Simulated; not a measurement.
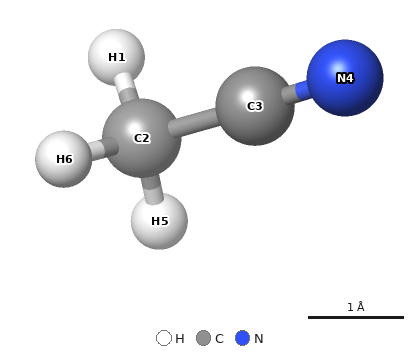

Starting structure of C2H3N. Style: ball-and-stick. Shown at a tilt.

It is one of the separated reactants of a reaction.

Computed with an electronic-structure code, RKS PBE0-D4/def2-TZVP.

Input
```yaml
crystal:
  periodic: [false, false, false]
  atoms:
    - {symbol: H, position_ang: [1.118003, 0.275340, -0.330160]}
    - {symbol: C, position_ang: [0.600126, 0.060649, -1.267259]}
    - {symbol: C, position_ang: [-0.772606, -0.287275, -0.965063]}
    - {symbol: N, position_ang: [-1.856572, -0.559711, -0.695668]}
    - {symbol: H, position_ang: [1.094936, -0.768199, -1.775446]}
    - {symbol: H, position_ang: [0.631876, 0.941006, -1.910762]}
basis:
  gaussian: {orbitals: def2-TZVP}
hamiltonian: {xc: pbe0, dispersion: d4}
relax: {f_tol: 0.005, max_steps: 200}
```

Run as
```bash
dft run in.yaml --threads 4 --pin off --events-out ev --progress --plain --max-ram 9574MiB
```

Predict the outcome.

After 3 geometry steps the energy has fallen by 0.003 eV. The largest force component goes from 0.16 to 0.0025 eV/Å. H1 moves most after the best rigid fit: 0.027 Å. Largest moves by element: H 0.027 Å, N 0.019 Å, C 0.011 Å. The run took 2.8 s on 4 threads of Arm Neoverse V1, with other jobs on the host.

Step by step:

```csv
step,"E − E(0), eV","largest force component, eV/Å"
0,0.0000,0.1566
1,-0.0018,0.0569
2,-0.0025,0.1038
3,-0.0026,0.0025
```

Final geometry:

```xyz
6

H     1.1420    0.2809   -0.3408
C     0.5975    0.0605   -1.2601
C    -0.7757   -0.2873   -0.9545
N    -1.8645   -0.5631   -0.7121
H     1.0896   -0.7685   -1.7708
H     0.6269    0.9393   -1.9061
```
